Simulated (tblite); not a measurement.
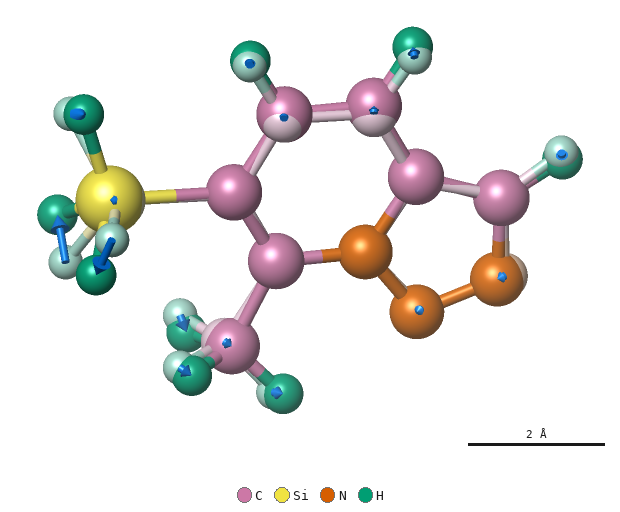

This is a relaxation of C₇H₉N₃Si. The starting structure is drawn faded, the final one solid; blue arrows show the displacements, at their true length. The two geometries are superimposed by the best rigid fit.

Style: ball-and-stick. Shown at a tilt.

These are results of GFN2-xTB geometry optimisation, gas phase in tblite 0.8.0, not measurements. 

> Atoms of which element are displaced furthest, and by how much?

Hydrogen: up to 0.79 Å, against 0.14 Å for carbon.

> Describe the change and its energy.

The energy falls by 12.1 kcal/mol in 100 geometry steps. An H atom moves most after the best rigid fit: 0.79 Å. By element the largest moves are H 0.79 Å, C 0.14 Å, N 0.13 Å, Si 0.10 Å. Some distances before and after: N–N 1.341 → 1.287 Å, C–C 1.375 → 1.420 Å, C–N 1.368 → 1.332 Å, C–Si 1.854 → 1.889 Å. Among the angles between lasting bonds that change: C–Si–H 114.0° → 107.8°, C–C–H 104.4° → 110.2°, C–C–C 116.5° → 121.9°. Among other motions, torsion angles change about C–Si by about 35°.
